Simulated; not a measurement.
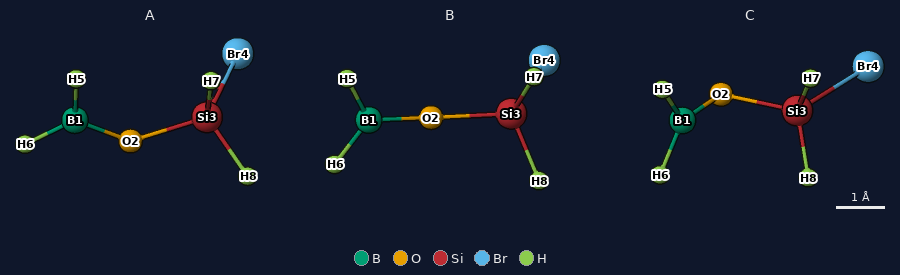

3 geometries from one relaxation of BSiH4OBr (coarse preliminary run), in shuffled order. The picture is a ball-and-stick view, seen at a tilt.

The start comes from a force field.

These are results of an electronic-structure code, RKS PBE-D4/def2-SVP, not measurements. Settings: force threshold 0.03 eV/Å; at most 200 steps.

Question: Put them in the order of the run, from the start to the converged end.

Answer: C, B, A. They are steps 0, 6, 16, at +81.1 kJ/mol, +15.4 kJ/mol relative to the last. The energy falls by 81.1 kJ/mol in 16 geometry steps. Largest force component: 2 eV/Å at the start, 0.029 eV/Å at the end. O2 moves most after the best rigid fit: 1.06 Å. By element the largest moves are O 1.06 Å, H 1.04 Å, Br 0.69 Å, Si 0.30 Å, B 0.19 Å. Among the contacts that change: B1–Si3 2.468 → 2.770 Å, Si3–H8 1.426 → 1.494 Å, B1–O2 1.429 → 1.362 Å, B1–H5 1.170 → 1.224 Å. Among the angles between lasting bonds that change: B1–O2–Si3 103.8° → 129.7°, H5–B1–H6 116.5° → 122.5°, H7–Si3–H8 107.9° → 113.4°. Among other motions, groups turn about B1–O2 by about 90°, O2–Si3 by about 75°. Cost: 17 s on 4 threads of Arm Neoverse V2 (shared host).
